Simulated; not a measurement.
# Run report: ZrH$_{4}$ClO$_{2}$F, molecular dynamics (part 1 of 3)

System: ZrH$_{4}$ClO$_{2}$F.
Method: RKS r2SCAN-D4/def2-SVP.

It belongs to a series of runs on one base structure; here: dynamics from the highest image of the converged band. Figures and captions count atoms from 1; the log counts them from 0 in places.

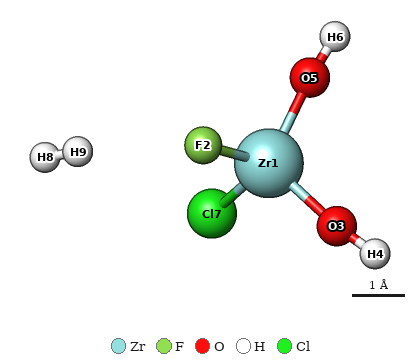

**Figure 1.** The starting structure (ball-and-stick view, seen at a tilt; atoms are numbered from 1 in the order of the input). Sticks mark near contacts. Bond lengths as drawn: Cl–Zr 2.38 Å, F–Zr 1.91 Å, H–H 0.76 Å, H–O 0.96 Å and O–Zr 1.91 Å.

**Input file**
```yaml
crystal:
  periodic: [false, false, false]
  atoms:
    - { symbol: Zr, position_ang: [-0.007942, 0.028412, -0.346538] }
    - { symbol: F, position_ang: [-0.333079, 0.329524, 1.516276] }
    - { symbol: O, position_ang: [1.857074, -0.295077, -0.589498] }
    - { symbol: H, position_ang: [2.791741, -0.374782, -0.789842] }
    - { symbol: O, position_ang: [-0.570711, 1.573645, -1.31397] }
    - { symbol: H, position_ang: [-0.768283, 2.352258, -1.838167] }
    - { symbol: Cl, position_ang: [-1.243024, -1.863629, -1.090014] }
    - { symbol: H, position_ang: [-2.827736, -1.356188, 2.655467] }
    - { symbol: H, position_ang: [-2.239241, -0.883861, 2.576483] }
basis:
  gaussian: { orbitals: def2-SVP }
hamiltonian:
  xc: r2scan
  dispersion: d4
md:
  timestep: 0.5
  n_steps: 200
  ensemble: nve
  temperature: 300.0
  initial_velocities: maxwell_boltzmann
  seed: 11905
```

Hardware: 4 threads of Arm Neoverse V1, 24 GiB of memory available, shared host.

Command:
```bash
dft run input.yaml --threads 4 --pin off --max-ram 5120MiB --backend cpu --events-out ev --progress --plain --runs-dir out
```

**Log**
```
Engine: dft, aarch64-unknown-linux-gnu
Functional definition: r2SCAN
  parameter k0 = 0.174
  parameter k1 = 0.065
  parameter a1 = 4.9479
  exchange = r2scan_x(k0 = k0, k1 = k1, a1 = a1)
  correlation = r2scan_c
1139 factors; their error is unknown
mean field evaluation 1: about -20661.9156 eV, gradient 8.4e1 eV
mean field evaluation 2: about -20539.3723 eV, gradient 2.6e2 eV
mean field evaluation 4: about -20673.6990 eV, gradient 1.6e1 eV
mean field evaluation 8: about -20674.2965 eV, gradient 6.7e-2 eV
mean field evaluation 16: about -20674.2614 eV, gradient 2.7e-5 eV
mean field -20674.26136325 eV, -759.7650915819 hartree, gradient 2.7e-5 eV, S^2 0.000000; 0 other end points of the search recorded, 0 dependent functions left out
the calculation of the forces begins
reference -20674.26139561 eV, -759.7650927710 hartree; 29, 29 occupied and 82, 82 virtual orbitals, 1139 factors
md step     0: t =     0.00 fs  T =   300.0 K  F+E_penalty+E_count = -20674.30618396 eV  E_kin = 0.271446 eV  conserved = -20674.03473796 eV  (29 SCF iters)
these checks for a lower state are left out or cut short: starts, cluster_reference, orbital_swaps, neighbouring_geometries, increment
1139 factors; their error is unknown
mean field -20674.25468693 eV, -759.7648462315 hartree, gradient 1.4e-5 eV, S^2 0.000000; 0 other end points of the search recorded, 0 dependent functions left out
the calculation of the forces begins
reference -20674.25471927 eV, -759.7648474202 hartree; 29, 29 occupied and 82, 82 virtual orbitals, 1139 factors
md step     1: t =     0.50 fs  T =   292.9 K  F+E_penalty+E_count = -20674.29948962 eV  E_kin = 0.265002 eV  conserved = -20674.03448812 eV  (32 SCF iters, 3 dispersion substeps)
[... from here on the SCF iterations and repeated set-up lines of each step are left out, up to the last step ...]
md step     2: t =     1.00 fs  T =   275.3 K  F+E_penalty+E_count = -20674.28301964 eV  E_kin = 0.249123 eV  conserved = -20674.03389695 eV  (32 SCF iters, 3 dispersion substeps)
md step     3: t =     1.50 fs  T =   257.0 K  F+E_penalty+E_count = -20674.26584348 eV  E_kin = 0.232520 eV  conserved = -20674.03332341 eV  (31 SCF iters, 3 dispersion substeps)
md step     4: t =     2.00 fs  T =   247.2 K  F+E_penalty+E_count = -20674.25678912 eV  E_kin = 0.223686 eV  conserved = -20674.03310282 eV  (32 SCF iters, 3 dispersion substeps)
md step     5: t =     2.50 fs  T =   249.8 K  F+E_penalty+E_count = -20674.25933813 eV  E_kin = 0.226021 eV  conserved = -20674.03331718 eV  (31 SCF iters, 3 dispersion substeps)
md step     6: t =     3.00 fs  T =   261.4 K  F+E_penalty+E_count = -20674.27029642 eV  E_kin = 0.236519 eV  conserved = -20674.03377720 eV  (32 SCF iters, 3 dispersion substeps)
md step     7: t =     3.50 fs  T =   274.5 K  F+E_penalty+E_count = -20674.28254824 eV  E_kin = 0.248330 eV  conserved = -20674.03421842 eV  (31 SCF iters, 3 dispersion substeps)
md step     8: t =     4.00 fs  T =   281.5 K  F+E_penalty+E_count = -20674.28913451 eV  E_kin = 0.254672 eV  conserved = -20674.03446273 eV  (31 SCF iters, 3 dispersion substeps)
md step     9: t =     4.50 fs  T =   278.2 K  F+E_penalty+E_count = -20674.28618016 eV  E_kin = 0.251749 eV  conserved = -20674.03443138 eV  (32 SCF iters, 3 dispersion substeps)
md step    10: t =     5.00 fs  T =   265.4 K  F+E_penalty+E_count = -20674.27424303 eV  E_kin = 0.240127 eV  conserved = -20674.03411623 eV  (31 SCF iters, 3 dispersion substeps)
md step    11: t =     5.50 fs  T =   248.3 K  F+E_penalty+E_count = -20674.25833284 eV  E_kin = 0.224709 eV  conserved = -20674.03362430 eV  (31 SCF iters, 3 dispersion substeps)
md step    12: t =     6.00 fs  T =   235.2 K  F+E_penalty+E_count = -20674.24604227 eV  E_kin = 0.212821 eV  conserved = -20674.03322161 eV  (32 SCF iters, 3 dispersion substeps)
md step    13: t =     6.50 fs  T =   232.3 K  F+E_penalty+E_count = -20674.24340926 eV  E_kin = 0.210199 eV  conserved = -20674.03321002 eV  (31 SCF iters, 3 dispersion substeps)
md step    14: t =     7.00 fs  T =   239.7 K  F+E_penalty+E_count = -20674.25049778 eV  E_kin = 0.216846 eV  conserved = -20674.03365222 eV  (31 SCF iters, 3 dispersion substeps)
md step    15: t =     7.50 fs  T =   250.2 K  F+E_penalty+E_count = -20674.26062128 eV  E_kin = 0.226375 eV  conserved = -20674.03424632 eV  (31 SCF iters, 3 dispersion substeps)
md step    16: t =     8.00 fs  T =   254.5 K  F+E_penalty+E_count = -20674.26486310 eV  E_kin = 0.230307 eV  conserved = -20674.03455572 eV  (32 SCF iters, 3 dispersion substeps)
md step    17: t =     8.50 fs  T =   247.7 K  F+E_penalty+E_count = -20674.25852595 eV  E_kin = 0.224144 eV  conserved = -20674.03438215 eV  (33 SCF iters, 3 dispersion substeps)
md step    18: t =     9.00 fs  T =   232.3 K  F+E_penalty+E_count = -20674.24410801 eV  E_kin = 0.210197 eV  conserved = -20674.03391074 eV  (30 SCF iters, 3 dispersion substeps)
md step    19: t =     9.50 fs  T =   215.7 K  F+E_penalty+E_count = -20674.22863688 eV  E_kin = 0.195126 eV  conserved = -20674.03351100 eV  (32 SCF iters, 3 dispersion substeps)
md step    20: t =    10.00 fs  T =   204.3 K  F+E_penalty+E_count = -20674.21823580 eV  E_kin = 0.184834 eV  conserved = -20674.03340166 eV  (31 SCF iters, 3 dispersion substeps)
md step    21: t =    10.50 fs  T =   200.3 K  F+E_penalty+E_count = -20674.21476193 eV  E_kin = 0.181236 eV  conserved = -20674.03352631 eV  (31 SCF iters, 3 dispersion substeps)
md step    22: t =    11.00 fs  T =   201.9 K  F+E_penalty+E_count = -20674.21642985 eV  E_kin = 0.182715 eV  conserved = -20674.03371442 eV  (31 SCF iters, 3 dispersion substeps)
md step    23: t =    11.50 fs  T =   206.0 K  F+E_penalty+E_count = -20674.22026791 eV  E_kin = 0.186396 eV  conserved = -20674.03387143 eV  (32 SCF iters, 3 dispersion substeps)
md step    24: t =    12.00 fs  T =   209.6 K  F+E_penalty+E_count = -20674.22366127 eV  E_kin = 0.189664 eV  conserved = -20674.03399744 eV  (31 SCF iters, 3 dispersion substeps)
md step    25: t =    12.50 fs  T =   210.5 K  F+E_penalty+E_count = -20674.22454292 eV  E_kin = 0.190447 eV  conserved = -20674.03409590 eV  (31 SCF iters, 3 dispersion substeps)
md step    26: t =    13.00 fs  T =   207.1 K  F+E_penalty+E_count = -20674.22145936 eV  E_kin = 0.187347 eV  conserved = -20674.03411237 eV  (31 SCF iters, 3 dispersion substeps)
md step    27: t =    13.50 fs  T =   199.4 K  F+E_penalty+E_count = -20674.21436432 eV  E_kin = 0.180386 eV  conserved = -20674.03397838 eV  (33 SCF iters, 3 dispersion substeps)
md step    28: t =    14.00 fs  T =   189.8 K  F+E_penalty+E_count = -20674.20550127 eV  E_kin = 0.171778 eV  conserved = -20674.03372336 eV  (31 SCF iters, 3 dispersion substeps)
md step    29: t =    14.50 fs  T =   182.7 K  F+E_penalty+E_count = -20674.19880155 eV  E_kin = 0.165278 eV  conserved = -20674.03352325 eV  (31 SCF iters, 3 dispersion substeps)
md step    30: t =    15.00 fs  T =   180.9 K  F+E_penalty+E_count = -20674.19725773 eV  E_kin = 0.163697 eV  conserved = -20674.03356086 eV  (32 SCF iters, 3 dispersion substeps)
md step    31: t =    15.50 fs  T =   184.1 K  F+E_penalty+E_count = -20674.20034455 eV  E_kin = 0.166536 eV  conserved = -20674.03380900 eV  (31 SCF iters, 3 dispersion substeps)
md step    32: t =    16.00 fs  T =   188.3 K  F+E_penalty+E_count = -20674.20445094 eV  E_kin = 0.170412 eV  conserved = -20674.03403849 eV  (31 SCF iters, 3 dispersion substeps)
md step    33: t =    16.50 fs  T =   190.1 K  F+E_penalty+E_count = -20674.20612005 eV  E_kin = 0.172035 eV  conserved = -20674.03408501 eV  (32 SCF iters, 3 dispersion substeps)
md step    34: t =    17.00 fs  T =   188.3 K  F+E_penalty+E_count = -20674.20441128 eV  E_kin = 0.170400 eV  conserved = -20674.03401116 eV  (32 SCF iters, 3 dispersion substeps)
md step    35: t =    17.50 fs  T =   183.7 K  F+E_penalty+E_count = -20674.20016338 eV  E_kin = 0.166214 eV  conserved = -20674.03394988 eV  (31 SCF iters, 3 dispersion substeps)
md step    36: t =    18.00 fs  T =   177.2 K  F+E_penalty+E_count = -20674.19420829 eV  E_kin = 0.160299 eV  conserved = -20674.03390913 eV  (31 SCF iters, 3 dispersion substeps)
md step    37: t =    18.50 fs  T =   169.5 K  F+E_penalty+E_count = -20674.18720264 eV  E_kin = 0.153389 eV  conserved = -20674.03381314 eV  (32 SCF iters, 3 dispersion substeps)
md step    38: t =    19.00 fs  T =   162.4 K  F+E_penalty+E_count = -20674.18062065 eV  E_kin = 0.146968 eV  conserved = -20674.03365225 eV  (30 SCF iters, 3 dispersion substeps)
md step    39: t =    19.50 fs  T =   158.4 K  F+E_penalty+E_count = -20674.17685974 eV  E_kin = 0.143342 eV  conserved = -20674.03351811 eV  (31 SCF iters, 3 dispersion substeps)
md step    40: t =    20.00 fs  T =   159.5 K  F+E_penalty+E_count = -20674.17788120 eV  E_kin = 0.144357 eV  conserved = -20674.03352416 eV  (32 SCF iters, 3 dispersion substeps)
md step    41: t =    20.50 fs  T =   165.6 K  F+E_penalty+E_count = -20674.18351955 eV  E_kin = 0.149806 eV  conserved = -20674.03371388 eV  (33 SCF iters, 3 dispersion substeps)
md step    42: t =    21.00 fs  T =   173.3 K  F+E_penalty+E_count = -20674.19085579 eV  E_kin = 0.156837 eV  conserved = -20674.03401845 eV  (33 SCF iters, 3 dispersion substeps)
md step    43: t =    21.50 fs  T =   178.0 K  F+E_penalty+E_count = -20674.19531997 eV  E_kin = 0.161045 eV  conserved = -20674.03427458 eV  (33 SCF iters, 3 dispersion substeps)
md step    44: t =    22.00 fs  T =   175.6 K  F+E_penalty+E_count = -20674.19320296 eV  E_kin = 0.158895 eV  conserved = -20674.03430763 eV  (33 SCF iters, 3 dispersion substeps)
md step    45: t =    22.50 fs  T =   166.0 K  F+E_penalty+E_count = -20674.18425865 eV  E_kin = 0.150201 eV  conserved = -20674.03405778 eV  (33 SCF iters, 3 dispersion substeps)
md step    46: t =    23.00 fs  T =   153.5 K  F+E_penalty+E_count = -20674.17251167 eV  E_kin = 0.138853 eV  conserved = -20674.03365899 eV  (31 SCF iters, 3 dispersion substeps)
md step    47: t =    23.50 fs  T =   144.6 K  F+E_penalty+E_count = -20674.16417762 eV  E_kin = 0.130811 eV  conserved = -20674.03336622 eV  (31 SCF iters, 3 dispersion substeps)
md step    48: t =    24.00 fs  T =   144.1 K  F+E_penalty+E_count = -20674.16379921 eV  E_kin = 0.130426 eV  conserved = -20674.03337364 eV  (31 SCF iters, 3 dispersion substeps)
md step    49: t =    24.50 fs  T =   152.1 K  F+E_penalty+E_count = -20674.17126626 eV  E_kin = 0.137579 eV  conserved = -20674.03368699 eV  (34 SCF iters, 3 dispersion substeps)
md step    50: t =    25.00 fs  T =   163.1 K  F+E_penalty+E_count = -20674.18168525 eV  E_kin = 0.147560 eV  conserved = -20674.03412477 eV  (31 SCF iters, 3 dispersion substeps)
md step    51: t =    25.50 fs  T =   169.9 K  F+E_penalty+E_count = -20674.18816349 eV  E_kin = 0.153741 eV  conserved = -20674.03442217 eV  (32 SCF iters, 3 dispersion substeps)
md step    52: t =    26.00 fs  T =   167.4 K  F+E_penalty+E_count = -20674.18588981 eV  E_kin = 0.151491 eV  conserved = -20674.03439849 eV  (31 SCF iters, 3 dispersion substeps)
md step    53: t =    26.50 fs  T =   155.7 K  F+E_penalty+E_count = -20674.17496256 eV  E_kin = 0.140891 eV  conserved = -20674.03407124 eV  (31 SCF iters, 3 dispersion substeps)
md step    54: t =    27.00 fs  T =   139.9 K  F+E_penalty+E_count = -20674.16023010 eV  E_kin = 0.126609 eV  conserved = -20674.03362061 eV  (32 SCF iters, 3 dispersion substeps)
md step    55: t =    27.50 fs  T =   127.4 K  F+E_penalty+E_count = -20674.14857192 eV  E_kin = 0.115304 eV  conserved = -20674.03326805 eV  (33 SCF iters, 3 dispersion substeps)
md step    56: t =    28.00 fs  T =   124.1 K  F+E_penalty+E_count = -20674.14543667 eV  E_kin = 0.112264 eV  conserved = -20674.03317317 eV  (33 SCF iters, 3 dispersion substeps)
md step    57: t =    28.50 fs  T =   131.4 K  F+E_penalty+E_count = -20674.15228372 eV  E_kin = 0.118895 eV  conserved = -20674.03338839 eV  (30 SCF iters, 3 dispersion substeps)
md step    58: t =    29.00 fs  T =   145.8 K  F+E_penalty+E_count = -20674.16574747 eV  E_kin = 0.131903 eV  conserved = -20674.03384492 eV  (33 SCF iters, 3 dispersion substeps)
md step    59: t =    29.50 fs  T =   159.6 K  F+E_penalty+E_count = -20674.17878105 eV  E_kin = 0.144428 eV  conserved = -20674.03435337 eV  (33 SCF iters, 3 dispersion substeps)
md step    60: t =    30.00 fs  T =   164.8 K  F+E_penalty+E_count = -20674.18371345 eV  E_kin = 0.149073 eV  conserved = -20674.03464043 eV  (33 SCF iters, 3 dispersion substeps)
md step    61: t =    30.50 fs  T =   157.0 K  F+E_penalty+E_count = -20674.17649842 eV  E_kin = 0.142025 eV  conserved = -20674.03447330 eV  (33 SCF iters, 3 dispersion substeps)
md step    62: t =    31.00 fs  T =   139.5 K  F+E_penalty+E_count = -20674.16011845 eV  E_kin = 0.126255 eV  conserved = -20674.03386350 eV  (33 SCF iters, 3 dispersion substeps)
md step    63: t =    31.50 fs  T =   122.6 K  F+E_penalty+E_count = -20674.14413393 eV  E_kin = 0.110955 eV  conserved = -20674.03317899 eV  (33 SCF iters, 3 dispersion substeps)
md step    64: t =    32.00 fs  T =   117.2 K  F+E_penalty+E_count = -20674.13898052 eV  E_kin = 0.106045 eV  conserved = -20674.03293517 eV  (33 SCF iters, 3 dispersion substeps)
md step    65: t =    32.50 fs  T =   127.1 K  F+E_penalty+E_count = -20674.14832652 eV  E_kin = 0.114989 eV  conserved = -20674.03333797 eV  (33 SCF iters, 3 dispersion substeps)
md step    66: t =    33.00 fs  T =   145.9 K  F+E_penalty+E_count = -20674.16607263 eV  E_kin = 0.132000 eV  conserved = -20674.03407218 eV  (32 SCF iters, 3 dispersion substeps)
md step    67: t =    33.50 fs  T =   161.8 K  F+E_penalty+E_count = -20674.18096816 eV  E_kin = 0.146362 eV  conserved = -20674.03460657 eV  (32 SCF iters, 3 dispersion substeps)
md step    68: t =    34.00 fs  T =   165.7 K  F+E_penalty+E_count = -20674.18453459 eV  E_kin = 0.149892 eV  conserved = -20674.03464270 eV  (32 SCF iters, 3 dispersion substeps)
md step    69: t =    34.50 fs  T =   156.4 K  F+E_penalty+E_count = -20674.17578742 eV  E_kin = 0.141540 eV  conserved = -20674.03424731 eV  (31 SCF iters, 3 dispersion substeps)
md step    70: t =    35.00 fs  T =   140.1 K  F+E_penalty+E_count = -20674.16049940 eV  E_kin = 0.126808 eV  conserved = -20674.03369165 eV  (32 SCF iters, 3 dispersion substeps)
md step    71: t =    35.50 fs  T =   125.9 K  F+E_penalty+E_count = -20674.14715290 eV  E_kin = 0.113904 eV  conserved = -20674.03324916 eV  (33 SCF iters, 3 dispersion substeps)
md step    72: t =    36.00 fs  T =   121.1 K  F+E_penalty+E_count = -20674.14263038 eV  E_kin = 0.109538 eV  conserved = -20674.03309259 eV  (33 SCF iters, 3 dispersion substeps)
md step    73: t =    36.50 fs  T =   128.3 K  F+E_penalty+E_count = -20674.14939169 eV  E_kin = 0.116119 eV  conserved = -20674.03327236 eV  (33 SCF iters, 3 dispersion substeps)
md step    74: t =    37.00 fs  T =   144.7 K  F+E_penalty+E_count = -20674.16463269 eV  E_kin = 0.130915 eV  conserved = -20674.03371760 eV  (33 SCF iters, 3 dispersion substeps)
md step    75: t =    37.50 fs  T =   162.7 K  F+E_penalty+E_count = -20674.18144355 eV  E_kin = 0.147200 eV  conserved = -20674.03424326 eV  (32 SCF iters, 3 dispersion substeps)
md step    76: t =    38.00 fs  T =   173.8 K  F+E_penalty+E_count = -20674.19180749 eV  E_kin = 0.157221 eV  conserved = -20674.03458623 eV  (29 SCF iters, 3 dispersion substeps)
md step    77: t =    38.50 fs  T =   172.6 K  F+E_penalty+E_count = -20674.19071937 eV  E_kin = 0.156199 eV  conserved = -20674.03452020 eV  (31 SCF iters, 3 dispersion substeps)
md step    78: t =    39.00 fs  T =   160.8 K  F+E_penalty+E_count = -20674.17954756 eV  E_kin = 0.145517 eV  conserved = -20674.03403062 eV  (32 SCF iters, 3 dispersion substeps)
md step    79: t =    39.50 fs  T =   146.6 K  F+E_penalty+E_count = -20674.16602468 eV  E_kin = 0.132616 eV  conserved = -20674.03340903 eV  (33 SCF iters, 3 dispersion substeps)
md step    80: t =    40.00 fs  T =   139.9 K  F+E_penalty+E_count = -20674.15969741 eV  E_kin = 0.126609 eV  conserved = -20674.03308863 eV  (33 SCF iters, 3 dispersion substeps)
md step    81: t =    40.50 fs  T =   146.0 K  F+E_penalty+E_count = -20674.16543584 eV  E_kin = 0.132140 eV  conserved = -20674.03329600 eV  (31 SCF iters, 3 dispersion substeps)
md step    82: t =    41.00 fs  T =   161.6 K  F+E_penalty+E_count = -20674.18008864 eV  E_kin = 0.146230 eV  conserved = -20674.03385907 eV  (32 SCF iters, 3 dispersion substeps)
md step    83: t =    41.50 fs  T =   177.6 K  F+E_penalty+E_count = -20674.19503476 eV  E_kin = 0.160662 eV  conserved = -20674.03437279 eV  (31 SCF iters, 3 dispersion substeps)
md step    84: t =    42.00 fs  T =   185.4 K  F+E_penalty+E_count = -20674.20224778 eV  E_kin = 0.167718 eV  conserved = -20674.03453021 eV  (32 SCF iters, 3 dispersion substeps)
md step    85: t =    42.50 fs  T =   182.0 K  F+E_penalty+E_count = -20674.19901865 eV  E_kin = 0.164715 eV  conserved = -20674.03430353 eV  (32 SCF iters, 3 dispersion substeps)
md step    86: t =    43.00 fs  T =   171.0 K  F+E_penalty+E_count = -20674.18856047 eV  E_kin = 0.154681 eV  conserved = -20674.03387987 eV  (32 SCF iters, 3 dispersion substeps)
md step    87: t =    43.50 fs  T =   158.9 K  F+E_penalty+E_count = -20674.17726549 eV  E_kin = 0.143767 eV  conserved = -20674.03349819 eV  (31 SCF iters, 3 dispersion substeps)
md step    88: t =    44.00 fs  T =   152.2 K  F+E_penalty+E_count = -20674.17102103 eV  E_kin = 0.137694 eV  conserved = -20674.03332737 eV  (32 SCF iters, 3 dispersion substeps)
md step    89: t =    44.50 fs  T =   153.7 K  F+E_penalty+E_count = -20674.17252242 eV  E_kin = 0.139106 eV  conserved = -20674.03341688 eV  (32 SCF iters, 3 dispersion substeps)
md step    90: t =    45.00 fs  T =   162.2 K  F+E_penalty+E_count = -20674.18044528 eV  E_kin = 0.146748 eV  conserved = -20674.03369728 eV  (31 SCF iters, 3 dispersion substeps)
md step    91: t =    45.50 fs  T =   173.0 K  F+E_penalty+E_count = -20674.19052699 eV  E_kin = 0.156513 eV  conserved = -20674.03401369 eV  (33 SCF iters, 3 dispersion substeps)
md step    92: t =    46.00 fs  T =   181.0 K  F+E_penalty+E_count = -20674.19797254 eV  E_kin = 0.163768 eV  conserved = -20674.03420489 eV  (32 SCF iters, 3 dispersion substeps)
md step    93: t =    46.50 fs  T =   183.1 K  F+E_penalty+E_count = -20674.19991803 eV  E_kin = 0.165715 eV  conserved = -20674.03420316 eV  (32 SCF iters, 3 dispersion substeps)
md step    94: t =    47.00 fs  T =   179.5 K  F+E_penalty+E_count = -20674.19647004 eV  E_kin = 0.162407 eV  conserved = -20674.03406326 eV  (33 SCF iters, 3 dispersion substeps)
md step    95: t =    47.50 fs  T =   172.4 K  F+E_penalty+E_count = -20674.18990953 eV  E_kin = 0.156032 eV  conserved = -20674.03387754 eV  (30 SCF iters, 3 dispersion substeps)
md step    96: t =    48.00 fs  T =   165.3 K  F+E_penalty+E_count = -20674.18326685 eV  E_kin = 0.149570 eV  conserved = -20674.03369700 eV  (31 SCF iters, 3 dispersion substeps)
md step    97: t =    48.50 fs  T =   161.1 K  F+E_penalty+E_count = -20674.17937092 eV  E_kin = 0.145790 eV  conserved = -20674.03358127 eV  (32 SCF iters, 3 dispersion substeps)
md step    98: t =    49.00 fs  T =   161.6 K  F+E_penalty+E_count = -20674.17985305 eV  E_kin = 0.146227 eV  conserved = -20674.03362571 eV  (32 SCF iters, 3 dispersion substeps)
md step    99: t =    49.50 fs  T =   165.8 K  F+E_penalty+E_count = -20674.18386945 eV  E_kin = 0.150031 eV  conserved = -20674.03383814 eV  (33 SCF iters, 3 dispersion substeps)
md step   100: t =    50.00 fs  T =   170.3 K  F+E_penalty+E_count = -20674.18812654 eV  E_kin = 0.154055 eV  conserved = -20674.03407154 eV  (32 SCF iters, 3 dispersion substeps)
md step   101: t =    50.50 fs  T =   171.2 K  F+E_penalty+E_count = -20674.18904013 eV  E_kin = 0.154884 eV  conserved = -20674.03415660 eV  (31 SCF iters, 3 dispersion substeps)
```

The r2SCAN-D4/def2-SVP dynamics run behind this (9 atoms in its input) needed 9.2 min (wall time) on 4 threads of Arm Neoverse V1. The machine was shared, and the program was a development build.
